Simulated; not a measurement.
**Geometry relaxation, with input and output: ZrN$_{3}$H$_{6}$Cl (part 2 of 2)**

The same run, continued: ZrN$_{3}$H$_{6}$Cl; RKS PBE-D4/def2-SVP. The input holds or restrains some coordinates. It belongs to a series of runs on one base structure; here: pulled along the bonds that form and break, towards end A.

Geometry of the input (Å):
```
Zr 0.0053  -0.5104  0.0439
Cl 0.1380  -1.2540  -2.9167
N  0.6664  1.0218  -1.0145
H  0.4706  0.2722  -2.1014
N  1.1049  -0.6579  1.7350
N  -1.9695  -0.0989  0.3309
H  1.6951  1.1619  -1.0204
H  1.9038  -0.0259  1.8636
H  0.6261  -0.7046  2.6396
H  -2.2188  0.6415  1.0000
H  -2.4220  0.1543  -0.5600
```

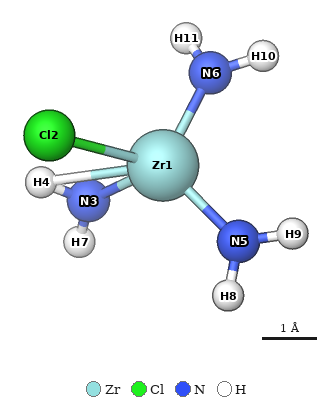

*The geometry at step 9 of the log (ball-and-stick view, seen at a tilt; atoms are numbered from 1 in the order of the input).*

### Trajectory as extended XYZ, continued
```
11
Properties=species:S:1:pos:R:3:forces:R:3 step=4 energy=-18357.62515
Zr   -0.0023   -0.6237   -0.1540   -0.0315  -0.3011  -0.5012
Cl    0.0111   -1.6621   -2.7144   -0.0508   0.3506   1.8589
N     0.7244    1.0453   -1.0054    0.2944  -0.1688   0.1069
H     0.5475    0.7794   -1.9815   -0.2560   0.2409  -0.5855
N     1.0410   -0.6141    1.6599   -0.2987   0.2628  -0.3237
N    -1.9254   -0.0945    0.3039    0.1858   0.1194  -0.2440
H     1.7334    1.2137   -0.9889    0.3113   0.3423   0.2448
H     1.9023   -0.0634    1.8354   -0.1463  -0.3112  -0.2341
H     0.6215   -0.7366    2.6009    0.0073  -0.1652  -0.3836
H    -2.2136    0.6077    1.0045    0.0840  -0.2762  -0.0188
H    -2.4400    0.1484   -0.5603   -0.0995  -0.0935   0.0804
11
Properties=species:S:1:pos:R:3:forces:R:3 step=5 energy=-18357.94974
Zr   -0.0186   -0.5374   -0.1208    0.0361  -0.4457  -1.7145
Cl    0.0618   -1.7405   -2.5476   -0.1285   0.3764   1.6995
N     0.7701    1.0598   -1.0750    0.5387  -0.0751   0.2487
H     0.5997    0.8491   -2.0641   -0.1416   0.2217  -0.3845
N     0.9934   -0.5678    1.6367    0.9702   0.2231   0.8259
N    -1.9481   -0.0651    0.2886   -0.3890   0.3199  -0.1240
H     1.7704    1.3064   -1.0104   -0.1917   0.1866   0.1221
H     1.9699   -0.2059    1.8135   -0.9025  -0.4332  -0.3232
H     0.6239   -0.7950    2.5817    0.0238   0.0185  -0.4468
H    -2.2878    0.5597    1.0407    0.0966  -0.3053  -0.1312
H    -2.5348    0.1368   -0.5432    0.0878  -0.0868   0.2280
11
Properties=species:S:1:pos:R:3:forces:R:3 step=6 energy=-18358.10683
Zr   -0.0096   -0.4109   -0.1097    0.1023  -0.8562  -1.5986
Cl    0.0996   -1.8081   -2.4236   -0.1648   0.5866   1.6642
N     0.8366    1.0924   -1.1535    0.2832  -0.0510   0.3111
H     0.6755    0.7679   -2.1167    0.0597   0.2920  -0.3289
N     0.9964   -0.5925    1.6448    0.2304   0.1026   0.1978
N    -1.9613    0.0047    0.2756   -0.3367   0.1770   0.0287
H     1.7819    1.4918   -1.0845   -0.1844   0.1215  -0.0465
H     1.9833   -0.3239    1.8070   -0.2662  -0.1728  -0.0672
H     0.5903   -0.8421    2.5591    0.0515  -0.0022  -0.1166
H    -2.3812    0.4459    1.1103    0.1234  -0.2215  -0.1411
H    -2.6117    0.1748   -0.5087    0.1016   0.0240   0.0970
11
Properties=species:S:1:pos:R:3:forces:R:3 step=7 energy=-18358.20156
Zr   -0.0331   -0.3180   -0.0894    0.3519  -1.2507  -1.5474
Cl    0.1646   -1.8877   -2.2832   -0.2374   0.7895   1.6132
N     0.8604    1.1018   -1.2073    0.2018   0.1016   0.2950
H     0.7800    0.6870   -2.1471    0.0879   0.2716  -0.2883
N     0.9991   -0.5911    1.6382    0.0857   0.0688   0.0839
N    -2.0070    0.0321    0.2664   -0.2555   0.3132   0.0793
H     1.7151    1.6715   -1.1412   -0.2560  -0.0215  -0.0649
H     2.0185   -0.4844    1.7606   -0.1780  -0.0605  -0.0441
H     0.6001   -0.8411    2.5530    0.0210  -0.0065  -0.0209
H    -2.4772    0.2852    1.1533    0.1236  -0.2224  -0.2561
H    -2.6206    0.3446   -0.5033    0.0550   0.0168   0.1503
11
Properties=species:S:1:pos:R:3:forces:R:3 step=8 energy=-18358.26962
Zr   -0.0236   -0.3201   -0.0869    0.1470  -1.1231  -1.5845
Cl    0.1873   -1.9238   -2.2530   -0.2219   0.7904   1.5962
N     0.8588    1.0804   -1.2372    0.1214   0.1271   0.3280
H     0.8279    0.6428   -2.1691    0.0763   0.2483  -0.2660
N     0.9902   -0.5582    1.6569    0.0767  -0.0866   0.0346
N    -1.9978    0.0663    0.2535   -0.1119   0.2474   0.1170
H     1.6383    1.7478   -1.1705   -0.2043  -0.0749  -0.0584
H     2.0174   -0.5666    1.7439   -0.1144   0.0110  -0.0035
H     0.5976   -0.7982    2.5763    0.0178   0.0260   0.0098
H    -2.5205    0.0945    1.1481    0.1684  -0.1418  -0.3510
H    -2.5756    0.5351   -0.4622    0.0449  -0.0238   0.1777
11
Properties=species:S:1:pos:R:3:forces:R:3 step=9 energy=-18358.32540
Zr   -0.0110   -0.3247   -0.0885    0.1731  -1.1556  -1.6651
Cl    0.2447   -1.9651   -2.2222   -0.2659   0.7993   1.5774
N     0.8532    1.0599   -1.2640    0.0393   0.2104   0.3428
H     0.8281    0.6142   -2.1922    0.0843   0.2160  -0.2426
N     0.9804   -0.5900    1.6655    0.0506  -0.0372   0.0706
N    -1.9700    0.1187    0.2490   -0.1107   0.1549   0.1428
H     1.5554    1.8077   -1.2267   -0.1192  -0.0905  -0.0444
H     2.0052   -0.5910    1.7689   -0.0686  -0.0078  -0.0198
H     0.5768   -0.7874    2.5898    0.0142   0.0193   0.0093
H    -2.5321   -0.0542    1.1009    0.1565  -0.0620  -0.2966
H    -2.5307    0.7119   -0.3804    0.0466  -0.0468   0.1256
11
Properties=species:S:1:pos:R:3:forces:R:3 step=10 energy=-18358.36676
Zr   -0.0043   -0.3202   -0.0903    0.1718  -1.2292  -1.7195
Cl    0.2773   -2.0010   -2.1883   -0.2745   0.8363   1.5688
N     0.8359    1.0603   -1.2811   -0.0116   0.2163   0.3577
H     0.8414    0.5809   -2.1931    0.0672   0.1979  -0.2592
N     0.9762   -0.6014    1.6706   -0.0016  -0.0181   0.0899
N    -1.9504    0.1606    0.2493   -0.0572   0.1007   0.1093
H     1.4955    1.8436   -1.2684   -0.0195  -0.0382  -0.0279
H     1.9997   -0.6432    1.7686   -0.0275  -0.0152  -0.0224
H     0.5719   -0.7338    2.6062    0.0221   0.0266  -0.0037
H    -2.5567   -0.2172    0.9948    0.0948   0.0107  -0.1851
H    -2.4865    0.8714   -0.2682    0.0360  -0.0878   0.0919
11
Properties=species:S:1:pos:R:3:forces:R:3 step=11 energy=-18358.38597
Zr    0.0151   -0.3178   -0.1107    0.1444  -1.4274  -1.0385
Cl    0.3479   -2.0365   -2.1689   -0.3131   0.9213   1.5367
N     0.7932    1.1030   -1.2665    0.0889   0.2514   0.3360
H     0.7191    0.5800   -2.1528    0.1087   0.2241  -0.4547
N     0.9714   -0.6175    1.6848   -0.1369   0.0958  -0.3091
N    -1.9179    0.2006    0.2579    0.1241  -0.0323  -0.0317
H     1.5179    1.8217   -1.3286   -0.0067   0.0277  -0.0503
H     1.9895   -0.7398    1.7730   -0.0263  -0.0397  -0.0164
H     0.5749   -0.6262    2.6315   -0.0017   0.0198   0.0092
H    -2.5668   -0.3440    0.8405   -0.0031  -0.0370  -0.0008
H    -2.4445    0.9765   -0.1602    0.0218  -0.0037   0.0197
11
Properties=species:S:1:pos:R:3:forces:R:3 step=12 energy=-18358.38219 accepted=F
Zr    0.0085   -0.3088   -0.1055    0.2247  -1.4818  -1.4993
Cl    0.3510   -2.0433   -2.1501   -0.3129   0.9283   1.5593
N     0.7964    1.1037   -1.2772    0.1584   0.3018   0.2239
H     0.7846    0.5647   -2.1620    0.0635   0.2987  -0.2523
N     0.9629   -0.5835    1.6775    0.4780  -0.1642   0.2795
N    -1.9156    0.1991    0.2825   -0.3645  -0.2494   0.2205
H     1.4814    1.8663   -1.3294   -0.0916  -0.1200  -0.0143
H     1.9594   -0.9056    1.7373   -0.7484   0.2738   0.0390
H     0.5931   -0.4673    2.6386    0.2318  -0.0700  -0.3624
H    -2.5880   -0.4379    0.7632    0.3564   0.3924  -0.2537
H    -2.4339    1.0126   -0.0750    0.0046  -0.1098   0.0598
11
Properties=species:S:1:pos:R:3:forces:R:3 step=13 energy=-18358.39824
Zr   -0.0008   -0.3242   -0.1053    0.2843  -1.2893  -1.7111
Cl    0.3440   -2.0283   -2.1738   -0.3260   0.8668   1.5543
N     0.8158    1.0803   -1.2788    0.0377   0.2355   0.3192
H     0.7984    0.5744   -2.1795    0.0687   0.2374  -0.2619
N     0.9538   -0.5967    1.6689   -0.0161   0.0084   0.0561
N    -1.9255    0.1849    0.2725    0.0334   0.0695  -0.0003
H     1.4967    1.8462   -1.3071   -0.0567  -0.0808  -0.0066
H     1.9627   -0.7780    1.7441    0.0454  -0.0213   0.0005
H     0.5702   -0.5720    2.6202    0.0025   0.0170   0.0258
H    -2.5651   -0.3571    0.8652   -0.0472  -0.0615   0.0268
H    -2.4503    0.9706   -0.1265   -0.0261   0.0184  -0.0028
11
Properties=species:S:1:pos:R:3:forces:R:3 step=14 energy=-18358.40214
Zr   -0.0055   -0.3390   -0.1197    0.2744  -1.2648  -1.5940
Cl    0.3512   -2.0269   -2.2000   -0.3338   0.8564   1.5655
N     0.8124    1.0808   -1.2685    0.0162   0.1770   0.2966
H     0.7969    0.5787   -2.1710    0.0554   0.2298  -0.2983
N     0.9500   -0.5825    1.6609    0.0174  -0.0160   0.0420
N    -1.9225    0.1858    0.2851   -0.0054   0.0081  -0.0050
H     1.5124    1.8269   -1.2896   -0.0127   0.0009   0.0070
H     1.9454   -0.8329    1.7399   -0.0220   0.0044  -0.0024
H     0.5792   -0.4728    2.6121    0.0102   0.0022  -0.0170
H    -2.5643   -0.3973    0.8393    0.0018  -0.0004  -0.0097
H    -2.4553    0.9792   -0.0886   -0.0015   0.0024   0.0153
```

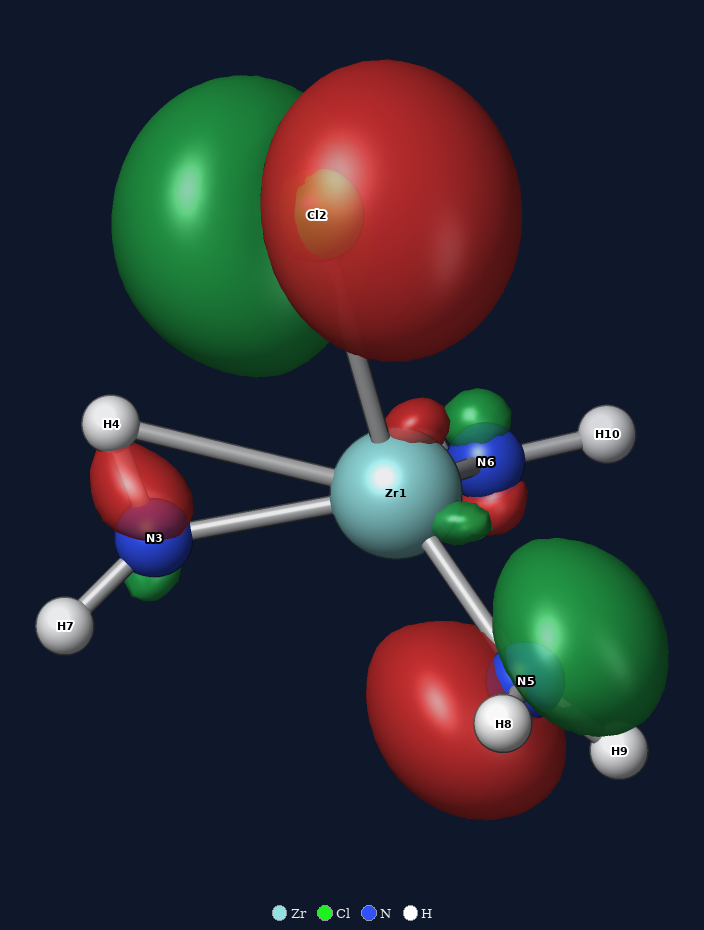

*The HOMO−1 at ±0.1 Å⁻³ᐟ² (green and red are the two phases), seen at an oblique angle.*

Its energy is −6.10 eV.

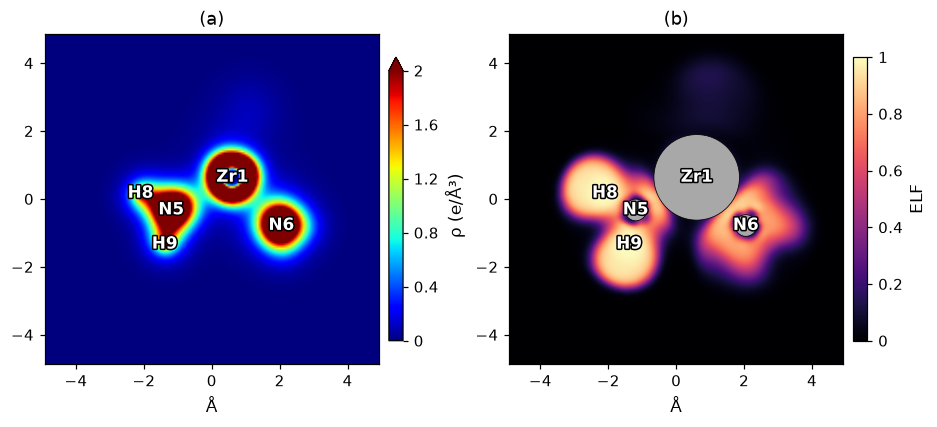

*(a) electron density; (b) ELF on the plane of atoms Zr1, N5 and H8. Grey discs, where drawn, cover atomic cores.*

Zr–N (2.03 Å): ρ at the midpoint is about 0.83 e/Å³; the ELF peaks at about 0.90 in the valence shell of N, 0.6 Å from its nucleus, and is about 0.30 at the midpoint.

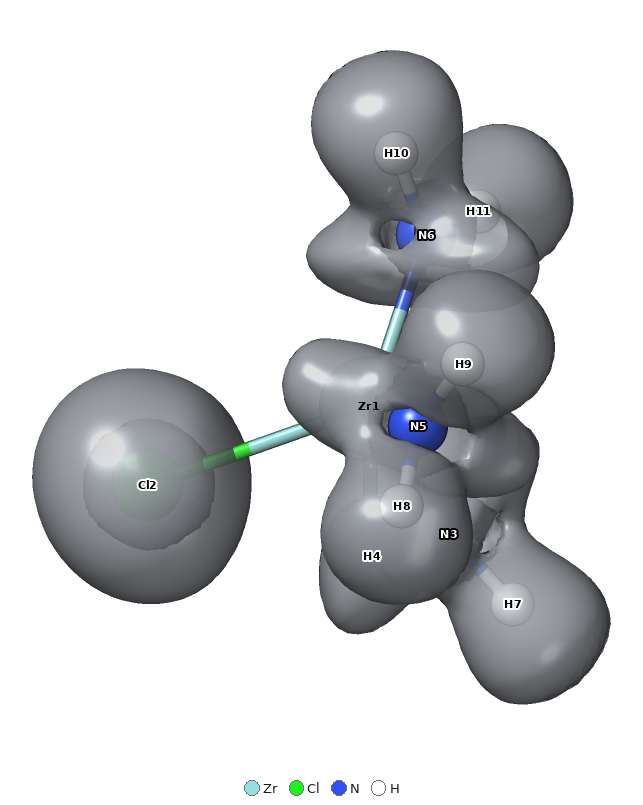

*Isosurface of the electron localisation function at 0.75 (grey), seen at an oblique angle. Only the valence region is drawn (cores and ρ < 0.01 e/Å³ removed).*

Values along some short contacts: Zr–N (2.00 Å): the ELF peaks at about 0.85 in the valence shell of N, 0.6 Å from its nucleus, and drops to about 0.30 between the two atoms. Zr–Cl (2.70 Å): the ELF peaks at about 0.85 in the valence shell of Cl, 0.9 Å from its nucleus, and is about 0.30 at the midpoint.

Timing: the PBE-D4/def2-SVP relaxation behind this (11 atoms in its input) needed 24 s on 2 threads of Intel Xeon 6975P-C (Granite Rapids), with a peak memory of 0.19 GiB. Launch command: `dft run input.yaml --threads 2 --pin off --max-ram 3072MiB --backend cpu --events-out ev --progress --plain --runs-dir out`. The host was shared with other jobs. The program was a development build.
